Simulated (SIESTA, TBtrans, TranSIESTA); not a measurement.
# Transport through 5 layers of NaF(001) between Nb(100) leads, part 2 of 3

How does 5 layers of NaF(001) between Nb(100) leads carry current as the voltage rises? The current runs along the third cell vector; the first and last atoms are layers of the leads.

SIESTA 5.4.2, TranSIESTA 5.4.2 and TBtrans 5.4.2; PBE, numerical atomic orbitals (DZP), PseudoDojo norm-conserving files converted to PSML; Green functions with half-infinite leads (the session's first sound run).

So far. Step 2 (The electrode): SIESTA lists orbital radii in bohr. The longest on the lead's atoms, 7.97 bohr, is 4.22 Å, so two such orbitals overlap up to 8.43 Å; the nearest atoms of layers two apart are 8.63 Å apart. The projectors of the pseudopotentials let the Hamiltonian reach a little farther than the overlap.

### Step 3. The junction at zero bias, case first run

This step: PBE, numerical atomic orbitals (DZP), PseudoDojo norm-conserving files converted to PSML; open system by non-equilibrium Green functions (TranSIESTA 5.4.2).

Now the junction itself. A periodic cycle gives a start, then the density is found from Green functions with open boundaries, summed on a complex contour that starts below the deepest valence shell.

Contents of DEV.fdf:

```
SystemLabel DEV
NumberOfAtoms 23
NumberOfSpecies 3
%block ChemicalSpeciesLabel
  1 41 Nb
  2 9 F
  3 11 Na
%endblock ChemicalSpeciesLabel
LatticeConstant 1.0 Ang
%block LatticeVectors
  3.320000 0.000000 0.000000
  0.000000 3.320000 0.000000
  0.000000 0.000000 34.120000
%endblock LatticeVectors
AtomicCoordinatesFormat Ang
%block AtomicCoordinatesAndAtomicSpecies
  0.000000 0.000000 0.830000 1
  1.660000 1.660000 2.490000 1
  0.000000 0.000000 4.150000 1
  1.660000 1.660000 5.810000 1
  0.000000 0.000000 7.470000 1
  1.660000 1.660000 9.130000 1
  1.660000 1.660000 11.630000 2
  0.000000 0.000000 11.630000 3
  0.000000 0.000000 13.930000 2
  1.660000 1.660000 13.930000 3
  1.660000 1.660000 16.230000 2
  0.000000 0.000000 16.230000 3
  0.000000 0.000000 18.530000 2
  1.660000 1.660000 18.530000 3
  1.660000 1.660000 20.830000 2
  0.000000 0.000000 20.830000 3
  1.660000 1.660000 23.330000 1
  0.000000 0.000000 24.990000 1
  1.660000 1.660000 26.650000 1
  0.000000 0.000000 28.310000 1
  1.660000 1.660000 29.970000 1
  0.000000 0.000000 31.630000 1
  1.660000 1.660000 33.290000 1
%endblock AtomicCoordinatesAndAtomicSpecies
XC.Functional GGA
XC.Authors PBE
PAO.BasisSize DZP
PAO.EnergyShift 0.01 Ry
PAO.SplitNorm 0.15
Mesh.Cutoff 300 Ry
ElectronicTemperature 300 K
Spin non-polarized
MaxSCFIterations 200
SCF.MustConverge true
SCF.DM.Tolerance 0.002
SCF.H.Tolerance 0.03 eV
TS.SCF.DM.Tolerance 0.0001
TS.SCF.H.Tolerance 2.205e-04 Ry
SCF.Mixer.Method Pulay
SCF.Mixer.Weight 0.05
SCF.Mixer.History 10
WriteMullikenPop 1
%block kgrid.MonkhorstPack
  8 0 0 0.0
  0 8 0 0.0
  0 0 2 0.0
%endblock kgrid.MonkhorstPack
%block TS.Elecs
  Left
  Right
%endblock TS.Elecs
%block TS.Elec.Left
  HS ELEC.TSHS
  DM-init bulk
  chemical-potential Left
  semi-inf-direction -A3
  electrode-position 1
  bulk true
  Eta 0.0001 eV
  Out-of-core true
  tbt.Out-of-core false
%endblock TS.Elec.Left
%block TS.Elec.Right
  HS ELEC.TSHS
  DM-init bulk
  chemical-potential Right
  semi-inf-direction +A3
  electrode-position end -1
  bulk true
  Eta 0.0001 eV
  Out-of-core true
  tbt.Out-of-core false
%endblock TS.Elec.Right
%block TS.ChemPots
  Left
  Right
%endblock TS.ChemPots
%block TS.ChemPot.Left
  mu V/2
  contour.eq
    begin
      C-Left
      T-Left
    end
%endblock TS.ChemPot.Left
%block TS.Contour.C-Left
  part circle
  from -80.0 eV + V/2 to -10 kT + V/2
  points 40
  method g-legendre
%endblock TS.Contour.C-Left
%block TS.Contour.T-Left
  part tail
  from prev to inf
  points 10
  method g-fermi
%endblock TS.Contour.T-Left
%block TS.ChemPot.Right
  mu -V/2
  contour.eq
    begin
      C-Right
      T-Right
    end
%endblock TS.ChemPot.Right
%block TS.Contour.C-Right
  part circle
  from -80.0 eV - V/2 to -10 kT - V/2
  points 40
  method g-legendre
%endblock TS.Contour.C-Right
%block TS.Contour.T-Right
  part tail
  from prev to inf
  points 10
  method g-fermi
%endblock TS.Contour.T-Right
TS.Elecs.Neglect.Principal true
TS.Contours.Eq.Pole 2.5 eV
%block TS.Contours.nEq
  neq
%endblock TS.Contours.nEq
%block TS.Contour.nEq.neq
  part line
  from -|V|/2 - 5 kT to |V|/2 + 5 kT
  delta 0.02 eV
  method mid-rule
%endblock TS.Contour.nEq.neq
Diag.ParallelOverK true
SaveElectrostaticPotential true
DM.UseSaveDM true
SolutionMethod transiesta
TS.Voltage 0 eV
TS.SCF.dQ.Converge false
TS.Contours.nEq.Eta 0.005 eV
```

On the command line:

```bash
> OMP_NUM_THREADS=1 mpirun -n 4 siesta DEV.fdf > main.scf0.out
```

The program printed:

```text
[set-up: chosen lines alone; mixer, timer, moment and ruler lines and repeats of a warning are left out throughout]
                           *  WELCOME TO SIESTA  *
reinit: Reading from file DEV.fdf
reinit: System Label: DEV
Semicore shell(s) with  8 electrons included in the valence for Nb
Semicore shell(s) with  8 electrons included in the valence for Na
# WARNING: This information might be incomplete!
siesta: System type = bulk
initatomlists: Number of atoms, orbitals, and projectors:     23   357   339
redata: Spin configuration                          = none
redata: Mesh Cutoff                                 =   300.0000 Ry
redata: Max. number of SCF Iter                     =      200
Total number of electrons:   249.000000
siesta: k-grid: Number of k-points = 77
Electrode: Left has very few k-points in the semi-infinite direction, at least 20 is recommended.
ts: Voltage                                         =    0.0000 Volts
ts: Electronic temperature                          =  300.000000 K
ts: Solution method                                 =    BTD
ts:           >> Electrodes <<
ts: >> Left
ts:   Semi-infinite direction for electrode         = negative wrt. E3
ts:   Chemical shift                                =    0.000000 eV
ts:   Electronic temperature                        =  300.000000 K
ts:   Bulk H, S in electrode region                 =    T
ts: >> Right
ts:   Semi-infinite direction for electrode         = positive wrt. E3
ts:   Chemical shift                                =    0.000000 eV
ts:   Electronic temperature                        =  300.000000 K
ts:   Bulk H, S in electrode region                 =    T
ts:            >> Residual contour <<
ts:    Number of poles                              =   16
ts:          >> Equilibrium contour <<
 Left principal cell is perfect!
 Right principal cell is perfect!
Attempting to read DM, EDM from TSDE file... Failed...
Attempting to read DM from file... Failed...
transiesta: Initialization run using siesta
InitMesh: MESH = 36 x 36 x 360 = 466560
InitMesh: Mesh cutoff (required, used) =   300.000   307.673 Ry
[...]
iscf     Eharris(eV)        E_KS(eV)     FreeEng(eV)     dDmax    Ef(eV) dHmax(eV)
   scf:    1   -31385.393755   -31540.492727   -31540.514292  0.523006 -2.958457 85.709588
   scf:    2   -23572.865717   -29125.060784   -29125.091761  1.155518 -4.652028661.457397
   scf:    3   -31680.330610   -31589.856438   -31589.889843  0.987463 -3.204673 20.458896
   scf:    4   -31594.699401   -31592.451700   -31592.484763  0.033357 -3.303887 16.841094
   scf:    5   -31599.061442   -31596.692899   -31596.730344  0.127054 -3.486255 16.102725
   scf:    6   -31596.960891   -31597.593435   -31597.628369  0.028041 -3.514730 13.392054
   scf:    7   -31599.825646   -31600.170593   -31600.203013  0.080459 -3.634841 13.162469
   scf:    8   -31602.003924   -31603.313580   -31603.363326  0.182443 -4.087364 10.395630
   scf:    9   -31603.339080   -31604.209212   -31604.253132  0.049317 -4.087426 10.569024
   scf:   10   -31529.935685   -31578.407989   -31578.446369  0.129599 -4.072546 62.147332
   scf:   11   -31573.791091   -31601.083648   -31601.144888  0.170275 -4.305307 21.345811
   scf:   12   -31575.274007   -31598.400584   -31598.443693  0.117759 -4.295459 31.505642
[... 54 further cycles ...]
ts-scf:   41   -37193.342171   -37193.361677   -37193.361677  0.001255 -4.380823  0.016557
ts-q:         D        E1        C1        E2        C2         dQ
ts-q:   143.248    50.250     1.768    50.250     1.723 -0.105E-01
ts-scf:   42   -37193.409740   -37193.385700   -37193.385700  0.000707 -4.380823  0.023743
ts-q:   143.248    50.250     1.768    50.250     1.724 -0.103E-01
ts-scf:   43   -37193.399109   -37193.392349   -37193.392349  0.000547 -4.380823  0.029290
ts-q:   143.248    50.250     1.768    50.250     1.724 -0.102E-01
ts-scf:   44   -37193.410345   -37193.401328   -37193.401328  0.000286 -4.380823  0.029457
ts-q:   143.248    50.250     1.768    50.250     1.724 -0.102E-01
ts-scf:   45   -37193.398871   -37193.400110   -37193.400110  0.000093 -4.380823  0.028123
ts-q:   143.248    50.250     1.768    50.250     1.723 -0.104E-01
ts-scf:   46   -37193.476646   -37193.438432   -37193.438432  0.003914 -4.380823  0.027375
ts-q:   143.248    50.250     1.768    50.250     1.723 -0.114E-01
ts-scf:   47   -37193.369124   -37193.404029   -37193.404029  0.000713 -4.380823  0.006427
ts-q:   143.248    50.250     1.768    50.250     1.722 -0.116E-01
ts-scf:   48   -37193.393505   -37193.398812   -37193.398812  0.000201 -4.380823  0.004208
ts-q:   143.248    50.250     1.768    50.250     1.722 -0.119E-01
ts-scf:   49   -37193.345724   -37193.372356   -37193.372356  0.000872 -4.380823  0.005101
ts-q:   143.248    50.250     1.768    50.250     1.722 -0.114E-01
ts-scf:   50   -37193.394620   -37193.383366   -37193.383366  0.000341 -4.380823  0.003073
ts-q:   143.248    50.250     1.768    50.250     1.722 -0.114E-01
ts-scf:   51   -37193.378500   -37193.380939   -37193.380939  0.000256 -4.380823  0.003218
ts-q:   143.248    50.250     1.768    50.250     1.722 -0.115E-01
ts-scf:   52   -37193.374228   -37193.377605   -37193.377605  0.000071 -4.380823  0.001828
SCF Convergence by DM+H criterion
max |DM_out - DM_in|         :     0.0000709279
max |H_out - H_in|      (eV) :     0.0018275764
     Q(TS) - Q(dev)          :    -0.0115231697
SCF cycle converged after 52 iterations
[...]
siesta: E_KS(eV) =           -31605.8819
[...]
Max    1.226434    constrained
[...]
Max    1.226434    constrained
[...]
transiesta: Charge distribution, target =    249.00000
Total charge                  [Q]  :    248.98848
Device                        [D]  :    143.24795
Left                          [E1] :    50.25029
Left                 / device [C1] :     1.76790
Right                         [E2] :    50.25029
Right                / device [C2] :     1.72234
Other                         [O]  :      1.74971
Excess charge                [dQ]  : -1.15232E-02
[...]
siesta: Final energy (eV):
siesta:  Band Struct. =   -6741.418515
siesta:       Kinetic =   12392.224027
siesta:       Hartree =    7801.092795
siesta:         Edftu =       0.000000
siesta:       Eso     =       0.000000
siesta:    Ext. field =       0.000000
siesta:         Exch. =   -5891.280776
siesta:         Corr. =    -414.479973
siesta:     Bulk bias =       0.000000
siesta:   Exch.-corr. =   -6305.760749
siesta:  Ion-electron =  -29187.227249
siesta:       Ion-ion =  -16306.210769
siesta:       Ekinion =       0.000000
siesta: D3 dispersion =       0.000000
siesta:         Total =  -31605.881946
ts:         E-dN  =       0.000000
ts:     Band Stru =   -3919.656745
ts:       Kinetic =    8476.076682
ts:      Ion-elec =  -30858.575563
ts:         Total =  -37193.377605
siesta:         Fermi =      -4.380823
siesta: Atomic forces (eV/Ang):
siesta:      1   -0.000000   -0.000000    0.004511
siesta:      2   -0.000001    0.000001   -0.140208
siesta:      3   -0.000009    0.000027   -0.116820
siesta:      4    0.000010   -0.000021    1.125978
siesta:      5    0.000001   -0.000008    0.306763
siesta:      6   -0.000001    0.000002   -1.226434
siesta:      7    0.000000   -0.000000   -0.121143
siesta:      8   -0.000000    0.000000   -0.101712
siesta:      9    0.000000   -0.000000    0.010113
siesta:     10   -0.000000    0.000000    0.071012
siesta:     11    0.000000   -0.000000    0.001334
siesta:     12   -0.000000    0.000000   -0.082005
siesta:     13    0.000000   -0.000000   -0.009503
siesta:     14   -0.000000    0.000000   -0.045474
siesta:     15    0.000000   -0.000000    0.121682
siesta:     16   -0.000000    0.000000    0.252679
siesta:     17   -0.000001    0.000002    1.154896
siesta:     18    0.000000   -0.000002   -0.788790
siesta:     19   -0.000001   -0.000005   -0.031135
siesta:     20    0.000007   -0.000009   -0.283190
siesta:     21   -0.000006    0.000017   -0.011772
siesta:     22    0.000000   -0.000003    0.008959
siesta:     23   -0.000000   -0.000000   -0.006542
siesta: ----------------------------------------
siesta:    Tot   -0.000000    0.000000    0.093201
[...]
WARNING: BASIS_ENTHALPY and BASIS_HARRIS_ENTHALPY files are deprecated. They will be removed in future releases.
[...]
Mulliken Atomic Populations:
Atom #   charge [q] valence [e]  Species
     1     0.000050   12.999950  Nb
     2     0.001316   12.998684  Nb
     3    -0.000747   13.000747  Nb
     4    -0.009711   13.009711  Nb
     5     0.006661   12.993339  Nb
     6     0.015037   12.984963  Nb
     7    -0.363507    7.363507  F
     8     0.358446    8.641554  Na
     9    -0.430329    7.430329  F
    10     0.424899    8.575101  Na
    11    -0.431867    7.431867  F
    12     0.438879    8.561121  Na
    13    -0.430306    7.430306  F
    14     0.424830    8.575170  Na
    15    -0.363479    7.363479  F
    16     0.358207    8.641793  Na
    17     0.013740   12.986260  Nb
    18    -0.016778   13.016778  Nb
    19     0.002495   12.997505  Nb
    20     0.011374   12.988626  Nb
    21     0.001565   12.998435  Nb
    22     0.000731   12.999269  Nb
    23     0.000016   12.999984  Nb
--------------------
 Total     0.011523
[...]
Job completed
Job completed
```

Elapsed: 10 min, on 4 MPI ranks of Arm Neoverse V1, shared host; peak memory 1.2 GiB.

This step gave:

| Property | Result |
| --- | --- |
| orbitals | 357 |
| excess charge of the open region | -0.0115 e |

The potential energy less E_F, planar mean oscillates, so the rows of the table below give means over windows of 2.5 Å about each position, cut where the curve ends. Its first 14 maxima inside the range that stand out by 2 % of the span (Å: eV): 1.7: -6.17, 3.3: -6.11, 5.0: -6.19, 6.6: -6.12, 8.3: -6.35, 10.6: 0.0790, 12.7: -0.233, 15.2: -0.200, 17.3: -0.173, 19.7: -0.210, 21.9: 0.0929, 24.2: -6.26, 25.9: -6.29, 27.4: -6.41. Its first 14 minima: 0.8: -23.6, 2.5: -24.0, 4.2: -24.1, 5.8: -24.0, 7.5: -24.0, 9.1: -24.4, 11.6: -13.3, 13.8: -13.1, 16.3: -13.4, 18.6: -13.6, 20.9: -13.6, 23.3: -24.5, 25.0: -24.0, 26.6: -24.1.

Electrostatic, planar mean. The potential energy less E_F, planar mean by z; means over each step:

```
z (Å)  potential energy less E_F, planar mean (eV)
  0.0                                        -16.0
  2.5                                        -12.4
  5.0                                        -16.0
  7.5                                        -12.4
 10.0                                        -8.26
 12.5                                        -4.94
 15.0                                        -5.29
 17.5                                        -5.26
 20.0                                        -4.84
 22.5                                        -8.45
 25.0                                        -12.4
 27.5                                        -16.1
 30.0                                        -12.4
 32.5                                        -16.0
```

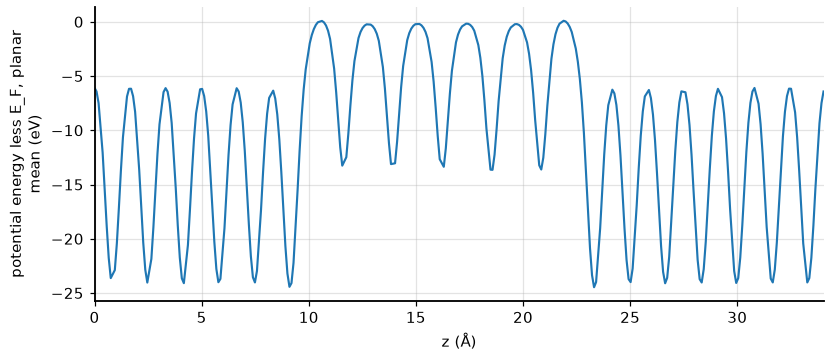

Potential energy less E_F, planar mean against z.

The open region is not held to a fixed charge; it ends 0.011 electron under neutrality, which is small. The largest force on an atom between the electrode layers and over 3 Å from them is 1.2 eV/Å, so this geometry lies well off its minimum at this level.

### Step 4. T(E) at 0 V, case first run

This step: PBE, numerical atomic orbitals (DZP), PseudoDojo norm-conserving files converted to PSML; open system by non-equilibrium Green functions (TBtrans 5.4.2).

T(E) comes from the Green function of the saved Hamiltonian with both leads attached, energy by energy.

Contents of TBT.fdf:

```
TS.Voltage 0 eV
%block TBT.k
  16 0 0 0.0
  0 16 0 0.0
  0 0 1 0.0
%endblock TBT.k
%block TBT.Contour.line
  from -1.02 eV to 1.02 eV
  delta 0.04 eV
  method mid-rule
%endblock TBT.Contour.line
TBT.T.Bulk true
TBT.DOS.Gf true
TBT.T.Eig 0
TBT.Elecs.Eta 0.0001 eV
%include DEV.fdf
```

On the command line:

```bash
> OMP_NUM_THREADS=1 mpirun -n 4 tbtrans TBT.fdf > main.tbt0.out
```

The program printed:

```text
[set-up: chosen lines alone; mixer, timer, moment and ruler lines and repeats of a warning are left out throughout]
                           *  WELCOME TO TBtrans  *
reinit: Reading from file TBT.fdf
reinit: System Label: DEV
tbt: Number of transport k-points = 130
tbt: Electronic temperature (reference)             =  300.0000 K
tbt: No applied bias
tbt:           >> Electrodes <<
tbt: >> Left
tbt:   Chemical shift                               =    0.000000 eV
tbt:   Electronic temperature                       =  300.000000 K
tbt:   Electrode self-energy imaginary Eta          =  0.1000E-03 eV
tbt: >> Right
tbt:   Chemical shift                               =    0.000000 eV
tbt:   Electronic temperature                       =  300.000000 K
tbt:   Electrode self-energy imaginary Eta          =  0.1000E-03 eV
ts:              >> TBtrans contour <<
 Left principal cell is perfect!
 Right principal cell is perfect!
Region (15): [A]-device
  [ 5 -- 19 ]
  [ 1 -- 4 ]
  [ 20 -- 23 ]
  [ 16 -- 19 ]
Region (3): [TRI] device region
tbt: [memory] sum of electrode and sparse: 9.349 MB
tbt: Estimated file size of DEV.TBT.nc: 9.115 MB
[...]
Currents (ensure entire Fermi function window):
Left -> Right, V [V] / I [A]:  0.00000     V /  0.00000     A
Left -> Right, V [V] / P [W]:  0.00000     V /  0.00000     W
```

Elapsed: 1.8 min, on 4 MPI ranks; peak memory 0.2 GiB.

This step gave:

```
transmission at the Fermi level : 2.80e-4
open channels of the lead       : 2.680
conductance                     : 3.71e-4 G₀
conductance per area            : 2.61e11 S/m²
thermopower                     : -108.5 μV/K
```

One spin. Table of transmission by energy, zero at the Fermi level:

```
energy (eV)  transmission
     -1.000        6.7e-7
     -0.880        9.5e-7
     -0.760        2.1e-6
     -0.640        1.2e-5
     -0.520        3.9e-6
     -0.400        2.2e-5
     -0.280        1.5e-5
     -0.160        3.4e-4
     -0.040        2.1e-4
      0.000        2.8e-4
      0.040        4.5e-4
      0.160       0.00750
      0.280        0.0179
      0.400        1.7e-4
      0.480        0.0270
      0.520        0.0245
      0.640        0.0232
      0.760        0.0414
      0.880        0.0423
      1.000        0.0472
```

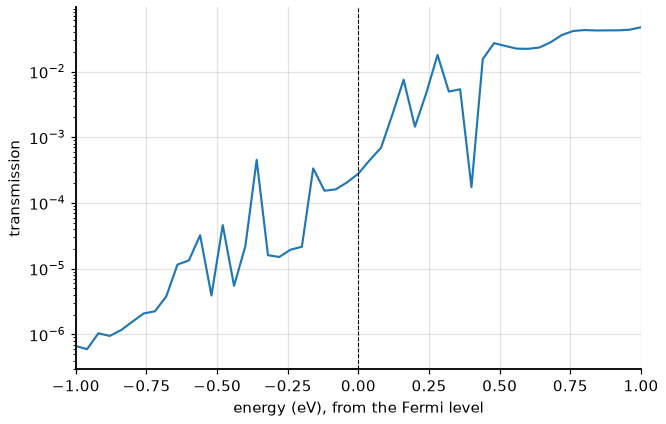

Transmission, plotted against energy.

At the mean Fermi level; k in fractions of b1, b2. Transmission by k, the first 40 of 130 rows:

```csv
k1,k2,weight,t
-0.4375,0,0.007812,9.34e-7
-0.375,0,0.007812,5.31e-7
-0.3125,0,0.007812,2.15e-6
-0.25,0,0.007812,3.42e-5
-0.1875,0,0.007812,0.003622
-0.125,0,0.007812,7.52e-4
-0.0625,0,0.007812,9.66e-6
0,0,0.003906,2.09e-12
0.5,0,0.003906,1.09e-6
-0.4375,0.0625,0.007812,2.11e-6
-0.375,0.0625,0.007812,1.33e-6
-0.3125,0.0625,0.007812,4.04e-6
-0.25,0.0625,0.007812,1.59e-5
-0.1875,0.0625,0.007812,1.70e-4
-0.125,0.0625,0.007812,0.006016
-0.0625,0.0625,0.007812,5.84e-4
0,0.0625,0.007812,9.66e-6
0.0625,0.0625,0.007812,5.84e-4
0.125,0.0625,0.007812,0.006016
0.1875,0.0625,0.007812,1.70e-4
0.25,0.0625,0.007812,1.59e-5
0.3125,0.0625,0.007812,4.04e-6
0.375,0.0625,0.007812,1.33e-6
0.4375,0.0625,0.007812,2.11e-6
0.5,0.0625,0.007812,2.66e-6
-0.4375,0.125,0.007812,5.58e-7
-0.375,0.125,0.007812,1.64e-6
-0.3125,0.125,0.007812,5.55e-6
-0.25,0.125,0.007812,5.59e-6
-0.1875,0.125,0.007812,2.31e-6
-0.125,0.125,0.007812,4.57e-4
-0.0625,0.125,0.007812,0.006016
0,0.125,0.007812,7.52e-4
0.0625,0.125,0.007812,0.006016
0.125,0.125,0.007812,4.57e-4
0.1875,0.125,0.007812,2.31e-6
0.25,0.125,0.007812,5.59e-6
0.3125,0.125,0.007812,5.55e-6
0.375,0.125,0.007812,1.64e-6
0.4375,0.125,0.007812,5.58e-7
```

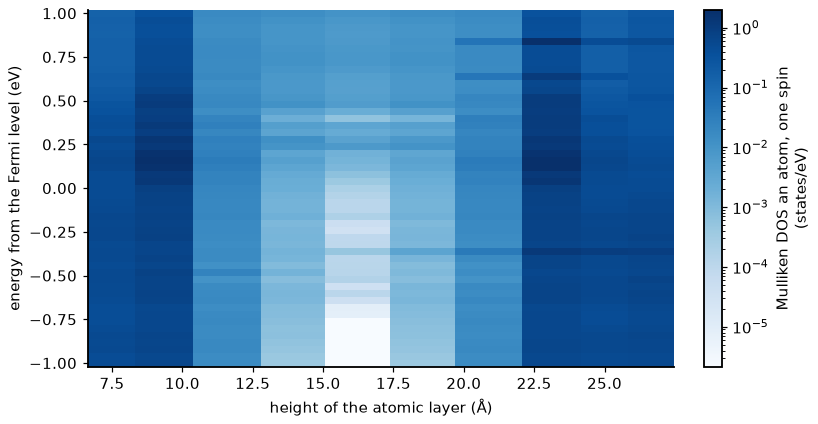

Mulliken DOS an atom, one spin over height of the atomic layer and energy from the Fermi level.

One spin. Table of open channels of the lead by energy, zero at the Fermi level:

| energy (eV) | open channels of the lead |
| --- | --- |
| -1.000 | 1.92 |
| -0.920 | 1.89 |
| -0.800 | 1.89 |
| -0.720 | 1.92 |
| -0.600 | 1.95 |
| -0.520 | 2.08 |
| -0.400 | 2.67 |
| -0.320 | 2.82 |
| -0.200 | 3.21 |
| -0.120 | 3.00 |
| 0.000 | 2.68 |
| 0.120 | 2.45 |
| 0.200 | 2.26 |
| 0.320 | 1.89 |
| 0.400 | 1.73 |
| 0.480 | 1.63 |
| 0.600 | 1.44 |
| 0.720 | 1.37 |
| 0.800 | 1.37 |
| 0.880 | 1.35 |
| 1.000 | 1.34 |

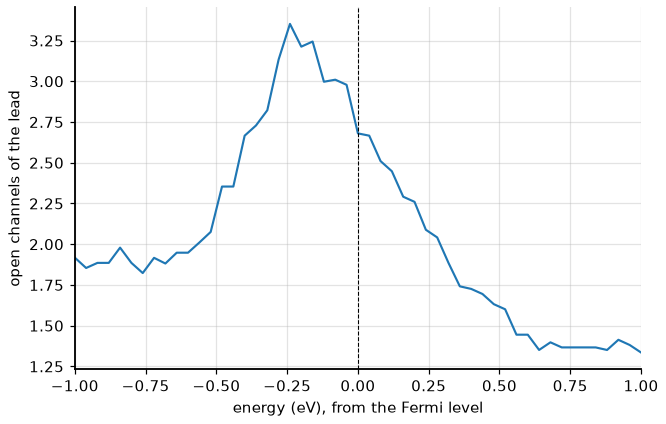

Open channels of the lead, plotted against energy.

The density of states, device has structure finer than the step of the table below, so its rows give means over 0.1 eV, whole bins alone (the curve runs from -1 to 1 eV). Peaks (eV: height): -0.36: 4.43, 0.16: 6.15, 0.64: 2.67, 0.84: 3.85.

One spin; device region. The density of states, device by energy, zero at the Fermi level; means over each step:

| energy (eV) | density of states, device (states/eV) |
| --- | --- |
| -0.9 | 2.99 |
| -0.8 | 2.84 |
| -0.7 | 2.76 |
| -0.6 | 3.22 |
| -0.5 | 3.20 |
| -0.4 | 3.50 |
| -0.3 | 3.52 |
| -0.2 | 3.46 |
| -0.1 | 3.28 |
| 0.0 | 3.52 |
| 0.1 | 4.86 |
| 0.2 | 5.06 |
| 0.3 | 3.70 |
| 0.4 | 3.16 |
| 0.5 | 2.90 |
| 0.6 | 2.19 |
| 0.7 | 1.81 |
| 0.8 | 2.18 |
| 0.9 | 1.81 |

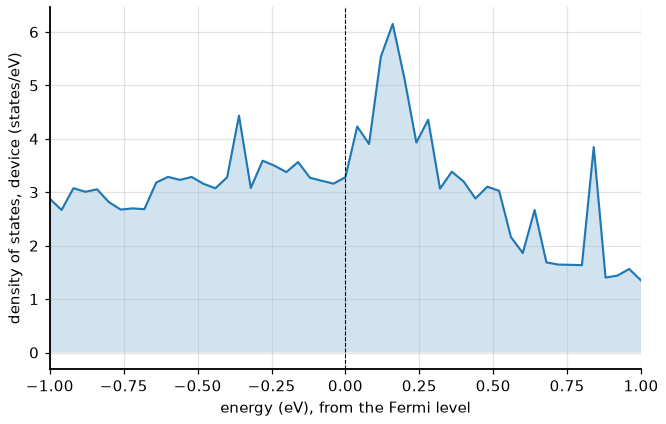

Density of states, device, plotted against energy.

The conductance is 3.7e-4 G0. That is a thermal mean; T at the Fermi level itself gives 2.8e-4 G0. The thermopower is negative, since T(E) rises through the Fermi level. By hand: With G0 = 2e²/h = 77.48 µS, G = 3.7e-4 × 77.48 µS = 0.0287 µS, a resistance of 34.8 MΩ a cell. Per area that is a resistance of 3.84 Ω µm². The largest transmission lies at k = (-0.12, 0.06), 0.0060.

(Continued in part 3 of 3.)

[Logs are printed without paths, hosts, clocks, repeated set-up lines and the standing remarks that a program may print on its own settings, such as how far it seeks lower states.]

[Hosts, paths, dates, database ids (printed as entryN), source tags and the programs' standing remarks are cut or masked in the printed files.]

[The hand estimate by Mott's formula is printed only where it lies within 25 % of the full integral.]
